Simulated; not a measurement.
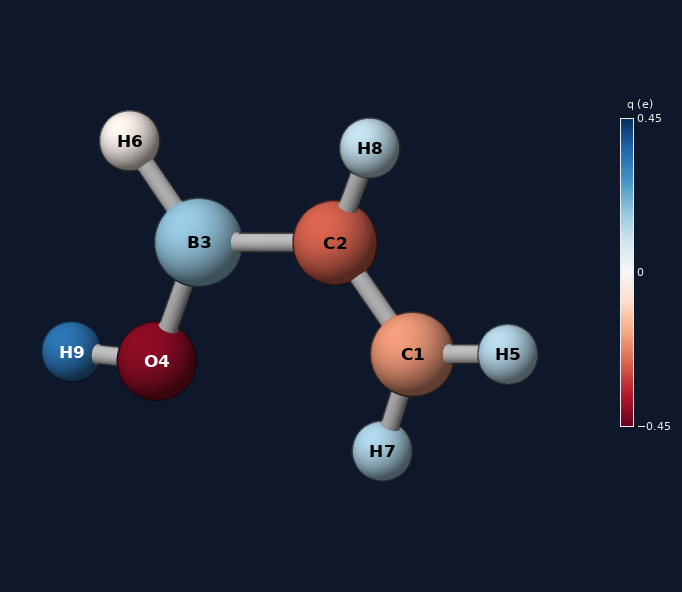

Atoms are coloured by their Mulliken charges. The computed structure is the end point of a PBE0-D4/def2-TZVP optimisation. No frequency run is at hand to confirm it as a minimum. Level of theory: RKS PBE0-D4/def2-TZVP.

List the Mulliken charges.

```tsv
atom	value (e)
C1	−0.20
C2	−0.27
B3	0.17
O4	−0.40
H5	0.13
H6	−0.02
H7	0.14
H8	0.11
H9	0.33
```

Mulliken values depend strongly on the basis set and can even reverse the polarity of a bond.

Timing: a run of the PBE0-D4/def2-TZVP calculation behind this (9 atoms in its input) took 17 s on 2 threads of Intel Xeon Platinum 8223CL. The host was shared, and the program was a development build.
